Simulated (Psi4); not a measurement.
Single-point calculation, with input and output: Si2NH6Cl

The run: single-point calculation of Si2NH6Cl, SMILES N[SiH]([SiH3])Cl. Method and program: B3LYP/def2-SVP, RKS, dispersion D3(BJ) (Psi4 1.11).

The geometry comes from this level: PBE0-D4/def2-TZVP.

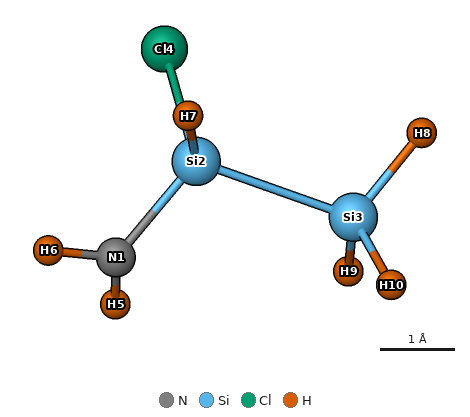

Figure 1. The structure as given in the input (ball-and-stick view, seen at a tilt; atoms are numbered from 1 in the order of the input).

## The input (job.inp)
```
memory 1600 mb

molecule m {
  0 1
  N     -0.500400     1.640400    -0.476600
  Si    -0.088700     0.024400    -0.834700
  Si     0.678000    -1.030800     1.103600
  Cl    -1.669600    -1.135800    -1.538400
  H     -1.066800     1.857300     0.327900
  H     -0.657600     2.302300    -1.220500
  H      0.889100     0.060000    -1.948200
  H      0.872200    -2.482600     0.855100
  H     -0.336100    -0.853800     2.179500
  H      1.962900    -0.432600     1.555400
  symmetry c1
}

set globals {
  basis     def2-SVP
  reference rks
}

energy('b3lyp-d3bj')
```

Run on 1 thread of Intel Xeon @ 2.50GHz (Skylake/Cascade Lake), 160 GiB of memory available, shared host.

Launched with:
```bash
psi4 -i job.inp -o job.out -n 1
```

## The program's output
```
Psi4 1.11 release

   => Loading Basis Set <=

    Name: DEF2-SVP
    Role: ORBITAL
    Keyword: BASIS

   => B3LYP-D3(BJ): Empirical Dispersion <=

        s6 =       1.000000
        s8 =       1.988900
        a1 =       0.398100
        a2 =       4.421100

         ---------------------------------------------------------
                                   SCF
                              RKS Reference
                        1 Threads,   1525 MiB Core
         ---------------------------------------------------------

  ==> Geometry <==

    Molecular point group: c1
    Full point group: C1

    Geometry (in Angstrom), charge = 0, multiplicity = 1:

       Center              X                  Y                   Z               Mass
    ------------   -----------------  -----------------  -----------------  -----------------
         N           -0.074821451303     2.040938341309    -0.015368984340    14.003074004430
         SI           0.336878548697     0.424938341309    -0.373468984340    27.976926534650
         SI           1.103578548697    -0.630261658691     1.564831015660    27.976926534650
         CL          -1.244021451303    -0.735261658691    -1.077168984340    34.968852682000
         H           -0.641221451303     2.257838341309     0.789131015660     1.007825032230
         H           -0.232021451303     2.702838341309    -0.759268984340     1.007825032230
         H            1.314678548697     0.460538341309    -1.486968984340     1.007825032230
         H            1.297778548697    -2.082061658691     1.316331015660     1.007825032230
         H            0.089478548697    -0.453261658691     2.640731015660     1.007825032230
         H            2.388478548697    -0.032061658691     2.016631015660     1.007825032230

  Running in c1 symmetry.

  Rotational constants: A =      0.13101  B =      0.07383  C =      0.05184 [cm^-1]
  Rotational constants: A =   3927.46978  B =   2213.26501  C =   1554.19461 [MHz]
  Nuclear repulsion =  274.285791659090762

  Charge       = 0
  Multiplicity = 1
  Electrons    = 58
  Nalpha       = 29
  Nbeta        = 29

  ==> Algorithm <==

  SCF Algorithm Type is DF.
  DIIS enabled.
  MOM disabled.
  Fractional occupation disabled.
  Guess Type is SAD.
  Energy threshold   = 1.00e-06
  Density threshold  = 1.00e-06
  Integral threshold = 1.00e-12

  ==> Primary Basis <==

  Basis Set: DEF2-SVP
    Blend: DEF2-SVP
    Number of shells: 48
    Number of basis functions: 98
    Number of Cartesian functions: 102
    Spherical Harmonics?: true
    Max angular momentum: 2

  ==> DFT Potential <==

   => LibXC <=

    Version 7.1.2

   => Composite Functional: B3LYP-D3BJ2B <=

    B3LYP-d3bj2b Hyb-GGA Exchange-Correlation Functional

    Deriv               =              1
    GGA                 =           TRUE
    Meta                =          FALSE

    Exchange Hybrid     =           TRUE
    MP2 Hybrid          =          FALSE

   => Exchange Functionals <=

    0.0800   Slater exchange
    0.7200         Becke 88

   => Exact (HF) Exchange <=

    0.2000               HF

   => Correlation Functionals <=

    0.1900   Vosko, Wilk & Nusair (VWN5_RPA)
    0.8100   Lee, Yang & Parr

   => LibXC Density Thresholds  <==

    XC_HYB_GGA_XC_B3LYP:  1.00E-15

   => Molecular Quadrature <=

    Radial Scheme          =       TREUTLER
    Pruning Scheme         =           NONE
    Nuclear Scheme         =       TREUTLER

    Blocking Scheme        =         OCTREE
    BS radius alpha        =              1
    Pruning alpha          =              1
    Radial Points          =             75
    Spherical Points       =            302
    Total Points           =         214398
    Total Blocks           =           1627
    Max Points             =            256
    Max Functions          =             95
    Weights Tolerance      =       1.00E-15

   => Loading Basis Set <=

    Name: (DEF2-SVP AUX)
    Role: JKFIT
    Keyword: DF_BASIS_SCF

  ==> Integral Setup <==

  DFHelper Memory: AOs need 0.043 GiB; user supplied 0.691 GiB.
  SCF_SUBTYPE=INCORE selected. In-core MEM_DF algorithm will be used.
  Using in-core AOs.

  ==> MemDFJK: Density-Fitted J/K Matrices <==

    J tasked:                   Yes
    K tasked:                   Yes
    wK tasked:                   No
    Memory [MiB]:               707
    Algorithm:                 Core
    Schwarz Cutoff:           1E-12
    Mask sparsity (%):       4.1025
    Fitting Condition:        1E-10

   => Auxiliary Basis Set <=

  Basis Set: (DEF2-SVP AUX)
    Blend: DEF2-UNIVERSAL-JKFIT
    Number of shells: 175
    Number of basis functions: 569
    Number of Cartesian functions: 678
    Spherical Harmonics?: true
    Max angular momentum: 4

  Cached 100.0% of DFT collocation blocks in 0.427 [GiB].

  Minimum eigenvalue in the overlap matrix is 5.3034914160E-03.
  Reciprocal condition number of the overlap matrix is 1.1029682281E-03.
    Using symmetric orthogonalization.

  ==> Pre-Iterations <==

  SCF Guess: Superposition of Atomic Densities via on-the-fly atomic UHF (no occupation information).

   -------------------------
    Irrep   Nso     Nmo
   -------------------------
     A         98      98
   -------------------------
    Total      98      98
   -------------------------

  ==> Iterations <==

                           Total Energy        Delta E     RMS |[F,P]|

   @DF-RKS iter SAD: -1096.88215713993691   -1.09688e+03   0.00000e+00
   @DF-RKS iter   1: -1097.05991172215590   -1.77755e-01   7.66916e-03 DIIS/ADIIS
   @DF-RKS iter   2: -1096.70137804540059    3.58534e-01   1.11577e-02 DIIS/ADIIS
   @DF-RKS iter   3: -1097.30829900629465   -6.06921e-01   1.23184e-03 DIIS/ADIIS
   @DF-RKS iter   4: -1097.31675209907735   -8.45309e-03   3.11083e-04 DIIS/ADIIS
   @DF-RKS iter   5: -1097.31727920253979   -5.27103e-04   5.12800e-05 DIIS
   @DF-RKS iter   6: -1097.31729532117788   -1.61186e-05   1.74303e-05 DIIS
   @DF-RKS iter   7: -1097.31729716715427   -1.84598e-06   3.92649e-06 DIIS
   @DF-RKS iter   8: -1097.31729726212006   -9.49658e-08   1.06611e-06 DIIS
   @DF-RKS iter   9: -1097.31729726913341   -7.01334e-09   1.69347e-07 DIIS
  Energy and wave function converged.

  ==> Post-Iterations <==

   Electrons on quadrature grid:
      Ntotal   =   58.0000360480 ; deviation = 3.605e-05

    Orbital Energies [Eh]
    ---------------------

    Doubly Occupied:

       1A   -101.478141     2A    -66.148202     3A    -66.106031
       4A    -14.320919     5A     -9.434007     6A     -7.200010
       7A     -7.194438     8A     -7.194221     9A     -5.314265
      10A     -5.279711    11A     -3.677790    12A     -3.675427
      13A     -3.674710    14A     -3.641033    15A     -3.640942
      16A     -3.640888    17A     -0.855761    18A     -0.804588
      19A     -0.565329    20A     -0.516505    21A     -0.502019
      22A     -0.417515    23A     -0.381023    24A     -0.355043
      25A     -0.352469    26A     -0.340023    27A     -0.311297
      28A     -0.282897    29A     -0.273481

    Virtual:

      30A      0.002127    31A      0.015374    32A      0.044230
      33A      0.057764    34A      0.077799    35A      0.081317
      36A      0.099504    37A      0.119359    38A      0.124033
      39A      0.211045    40A      0.274038    41A      0.297639
      42A      0.301998    43A      0.314549    44A      0.335310
      45A      0.358150    46A      0.393794    47A      0.431955
      48A      0.475589    49A      0.502087    50A      0.509146
      51A      0.538859    52A      0.557741    53A      0.563091
      54A      0.577128    55A      0.590070    56A      0.612239
      57A      0.645773    58A      0.694496    59A      0.707340
      60A      0.763741    61A      0.797556    62A      0.800859
      63A      0.815044    64A      0.844681    65A      0.860870
      66A      0.891179    67A      0.906236    68A      0.927203
      69A      0.956316    70A      0.963317    71A      0.984699
      72A      1.009804    73A      1.042928    74A      1.081819
      75A      1.303608    76A      1.360009    77A      1.369433
      78A      1.489434    79A      1.501877    80A      1.574054
      81A      1.616386    82A      1.651299    83A      1.657907
      84A      1.714101    85A      1.723942    86A      1.758101
      87A      1.883001    88A      1.971455    89A      2.090568
      90A      2.126832    91A      2.143360    92A      2.178360
      93A      2.183924    94A      2.589829    95A      2.596462
      96A      2.755667    97A      3.087889    98A      3.296734

    Final Occupation by Irrep:
              A
    DOCC [    29 ]
    NA   [    29 ]
    NB   [    29 ]

  @DF-RKS Final Energy: -1097.31729726913341

   => Energetics <=

    Nuclear Repulsion Energy =            274.2857916590907621
    One-Electron Energy =               -2062.4559251070868413
    Two-Electron Energy =                 754.8233279299869309
    DFT Exchange-Correlation Energy =     -63.9535827700836563
    Empirical Dispersion Energy =          -0.0169089810409077
    VV10 Nonlocal Energy =                  0.0000000000000000
    Total Energy =                      -1097.3172972691336327

Computation Completed

Properties will be evaluated at   0.000000,   0.000000,   0.000000 [a0]

Properties computed using the SCF density matrix

 Multipole Moments:

 ------------------------------------------------------------------------------------
     Multipole            Electronic (a.u.)      Nuclear  (a.u.)        Total (a.u.)
 ------------------------------------------------------------------------------------

 L = 1.  Multiply by 2.5417464519 to convert [e a0] to [Debye]
 Dipole X            :         -5.0839492            5.1239089            0.0399597
 Dipole Y            :         -2.5583318            3.3380572            0.7797254
 Dipole Z            :         -5.0551477            5.2462556            0.1911079
 Magnitude           :                                                    0.8037977

 ------------------------------------------------------------------------------------

	total time  =          9 seconds =       0.15 minutes

    Psi4 run time: 0:00:09.63
```

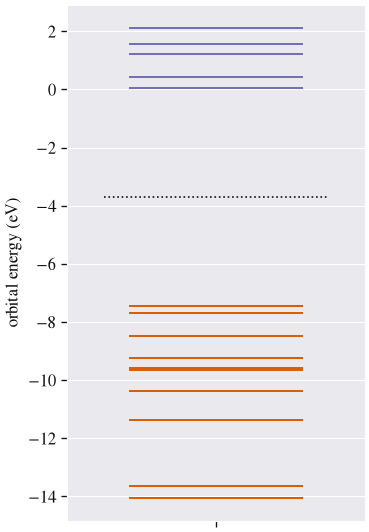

Figure 2. Orbital energies near the frontier; the dotted line parts filled from empty levels, and levels within 0.02 eV of each other stand side by side. Highest filled −7.44 eV, lowest empty 0.06 eV, 7.50 eV apart.

## Summary

| quantity | value |
| --- | --- |
| outcome | converged |
| total energy | −1097.317297 hartree |
| dispersion energy | −0.016909 hartree |
| basis functions | 98 |
| HOMO | −7.44 eV |
| LUMO | 0.06 eV |
| dipole moment | 2.04 D |
| wall time | 11 s |
| peak memory | 0.71 GiB |
